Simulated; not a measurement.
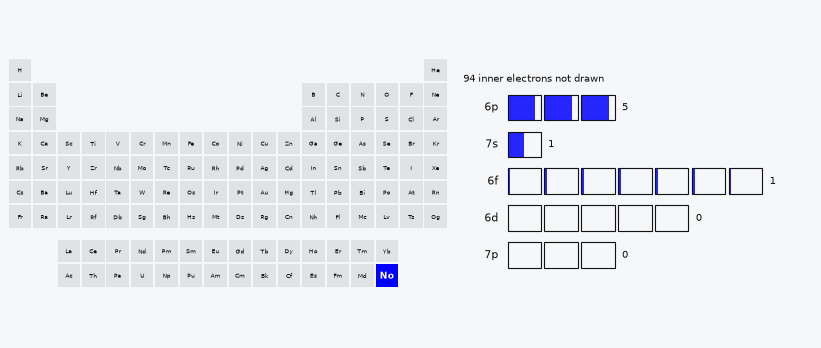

Left, the place of nobelium in the periodic table; right, the outer shells as the input fills them: a box for each of the 2l + 1 orbitals, shaded by the share of the shell that is filled, with the electron count at the right.

## Atomic calculation, with input and output: No⁺

- system: the No⁺ ion in the configuration [Xe] 4f14 5d10 5f14 6s2 6p5 6f1 7s1 (6p1/2: 2, 6p3/2: 3, 6f5/2: 1).
- method: Dirac Kohn-Sham, AM05, spin-unpolarised, spherical densities, finite nucleus (the in-house radial solver)

**Key numbers**

```
                       quantity                      value
                        outcome                  converged
                   total energy        −36741.6044 hartree
                 kinetic energy         47970.5315 hartree
        electron–nucleus energy        −97603.4868 hartree
                 Hartree energy         13457.2800 hartree
    exchange–correlation energy        −565.929057 hartree
radius at density 0.001 e/bohr³                  4.26 bohr
                 SCF iterations                         17
                       hardware  1 CPU thread, shared host
```

**Input**
```
Z 102
configuration [Hg] 5f14 6p5 7s1 6f1 6d0 7p0
relativity Dirac
functional am05,am05
spin unpolarised
j_filling energy
nucleus finite rms 5.8989 fm
c 137.035999084
```

Energies in input and log are in hartree, lengths in bohr (the nuclear radius in fm).

**The program's output**
```
1s1/2   1   2.0000       -5489.77316027
2s1/2   1   2.0000       -1068.44999079
2p1/2   1   2.0000       -1036.07594257
2p3/2   1   4.0000        -797.99612209
3s1/2   1   2.0000        -278.52880254
3p1/2   1   2.0000        -263.25009573
3p3/2   1   4.0000        -206.93724589
3d3/2   1   4.0000        -182.86023429
3d5/2   1   6.0000        -172.20498974
4s1/2   1   2.0000         -75.28574684
4p1/2   1   2.0000         -68.09311736
4p3/2   1   4.0000         -52.66250284
4d3/2   1   4.0000         -41.31152593
4d5/2   1   6.0000         -38.60399341
4f5/2   1   6.0000         -23.63017695
4f7/2   1   8.0000         -22.86893734
5s1/2   1   2.0000         -17.82002084
5p1/2   1   2.0000         -14.79683470
5p3/2   1   4.0000         -10.71505413
5d3/2   1   4.0000          -6.29571060
5d5/2   1   6.0000          -5.69771436
5f5/2   1   6.0000          -0.83744793
5f7/2   1   8.0000          -0.74997537
6s1/2   1   2.0000          -2.91450316
6p1/2   1   2.0000          -2.00220261
6p3/2   1   3.0000          -1.37102164
7s1/2   1   1.0000          -0.52571339
6f5/2   1   1.0000          -0.09149715
6f7/2   1   0.0000          -0.09124378
6d3/2   1   0.0000          -0.45348256
6d5/2   1   0.0000          -0.41697734
7p1/2   1   0.0000          -0.35238768
7p3/2   1   0.0000          -0.28271768
Etot -36741.604378690296
Ekin 47970.53145064345
Encl -97603.48680070302
Eh 13457.280028048426
Exc -565.9290566791515
err 6.1531901005766185e-09
it 17
```

**Orbitals**

| orbital | occupation | energy (eV) | ⟨r⟩ (bohr) | outer maximum (bohr) |
| --- | --- | --- | --- | --- |
| 1s | 2 | −149384.3 | 0.01163 | 0.00664 |
| 2s | 2 | −29074.0 | 0.04787 | 0.0412 |
| 2p1/2 | 2 | −28193.1 | 0.03806 | 0.0283 |
| 2p3/2 | 4 | −21714.6 | 0.04975 | 0.0387 |
| 3s | 2 | −7579.2 | 0.1254 | 0.117 |
| 3p1/2 | 2 | −7163.4 | 0.1169 | 0.107 |
| 3p3/2 | 4 | −5631.0 | 0.1378 | 0.128 |
| 3d3/2 | 4 | −4975.9 | 0.1180 | 0.0973 |
| 3d5/2 | 6 | −4685.9 | 0.1240 | 0.102 |
| 4s | 2 | −2048.6 | 0.2702 | 0.259 |
| 4p1/2 | 2 | −1852.9 | 0.2666 | 0.254 |
| 4p3/2 | 4 | −1433.0 | 0.3062 | 0.292 |
| 4d3/2 | 4 | −1124.1 | 0.2992 | 0.279 |
| 4d5/2 | 6 | −1050.5 | 0.3104 | 0.289 |
| 4f5/2 | 6 | −643.010 | 0.2921 | 0.240 |
| 4f7/2 | 8 | −622.295 | 0.2974 | 0.244 |
| 5s | 2 | −484.907 | 0.5461 | 0.525 |
| 5p1/2 | 2 | −402.642 | 0.5609 | 0.534 |
| 5p3/2 | 4 | −291.571 | 0.6440 | 0.609 |
| 5d3/2 | 4 | −171.315 | 0.7010 | 0.642 |
| 5d5/2 | 6 | −155.043 | 0.7293 | 0.666 |
| 6s | 2 | −79.308 | 1.204 | 1.10 |
| 6p1/2 | 2 | −54.483 | 1.333 | 1.19 |
| 6p3/2 | 3 | −37.307 | 1.606 | 1.41 |
| 5f5/2 | 6 | −22.788 | 1.017 | 0.778 |
| 5f7/2 | 8 | −20.408 | 1.054 | 0.796 |
| 7s | 1 | −14.305 | 3.076 | 2.73 |
| 6d3/2 | 0 | −12.340 | 2.405 | 1.91 |
| 6d5/2 | 0 | −11.347 | 2.550 | 2.03 |
| 7p1/2 | 0 | −9.589 | 3.720 | 3.25 |
| 7p3/2 | 0 | −7.693 | 4.432 | 3.87 |
| 6f5/2 | 1 | −2.490 | 8.381 | 7.78 |
| 6f7/2 | 0 | −2.483 | 8.416 | 7.80 |

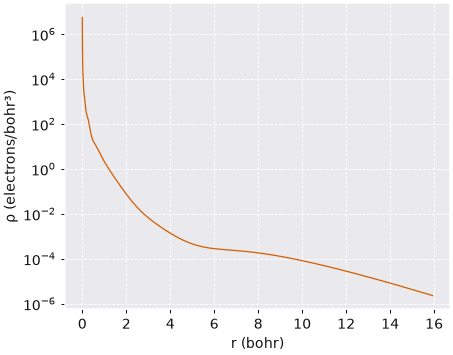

The electron density ρ(r) on a logarithmic scale. The density falls from 5.6×10⁶ electrons/bohr³ at the inner end (r = 0.00049 bohr) to 0.001 at r = 4.26 bohr, a common measure of the size of an atom or ion. The highest occupied orbital, 6f5/2 (⟨r⟩ = 8.38 bohr, −2.49 eV), is also the most diffuse and sets the fall-off far out: over the last part drawn ln ρ falls by 0.65 per bohr, against 2√(−2ε) = 0.86 for the pure exponential. The steps in the slope mark the shells; the radial density has its minima at 0.016, 0.063, 0.18, 0.52 and 5.8 bohr.

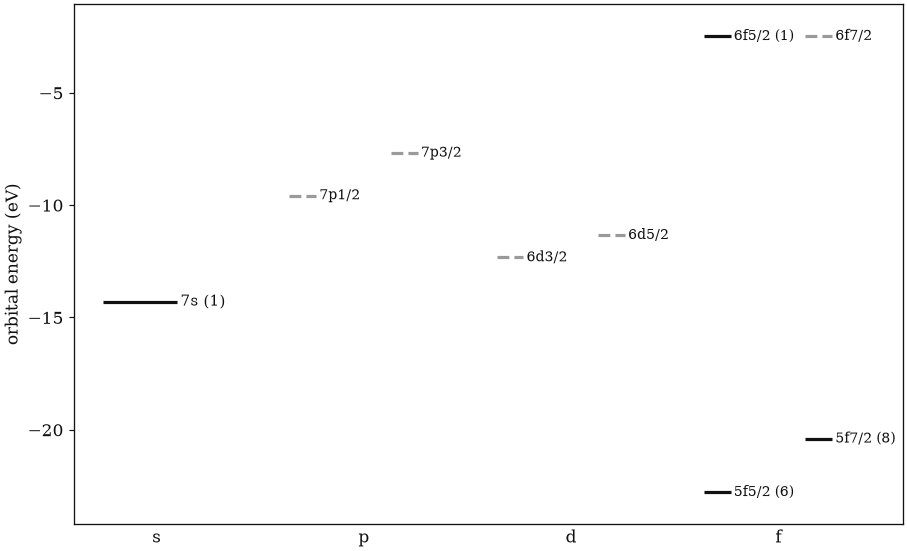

The outer levels are drawn by angular momentum (occupations in brackets, the lower j at the left of each column, empty levels dashed). The highest occupied level is 6f5/2 at −2.49 eV. From the top down the occupied levels run 6f5/2 (−2.49 eV), 7s (−14.3 eV), 5f7/2 (−20.4 eV), 5f5/2 (−22.8 eV). The lowest empty level drawn is 6d3/2 at −12.3 eV, below the highest occupied one, so this filling isn't the aufbau one. Spin-orbit splittings: 6f 0.00689 eV, 7p 1.90 eV, 6d 0.993 eV, 5f 2.38 eV. The order isn't aufbau: the empty 6d3/2, 6d5/2 and 7p1/2 levels lie under the highest occupied one.

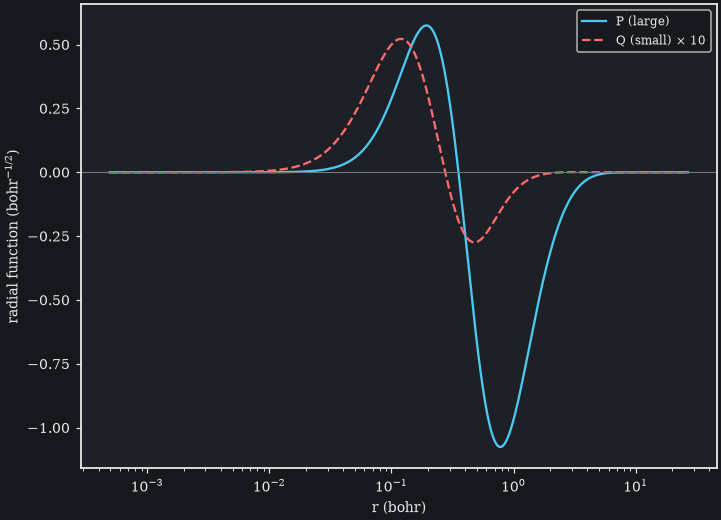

The large and small radial components of one occupied spinor. It is 5f5/2. The spinor has κ = 3: the large component has l = 3 and 1 radial node (r = 0.354 bohr), the small one has l = 2. The small component carries 0.059 % of the norm; ⟨r⟩ = 1.02 bohr and the eigenvalue is −22.8 eV. The nodes of P give n − l − 1 and its extent picks the shell; Q has as many nodes as P for κ < 0 and one more for κ > 0.

The run behind this needed 0.27 s on one thread (processor not recorded).
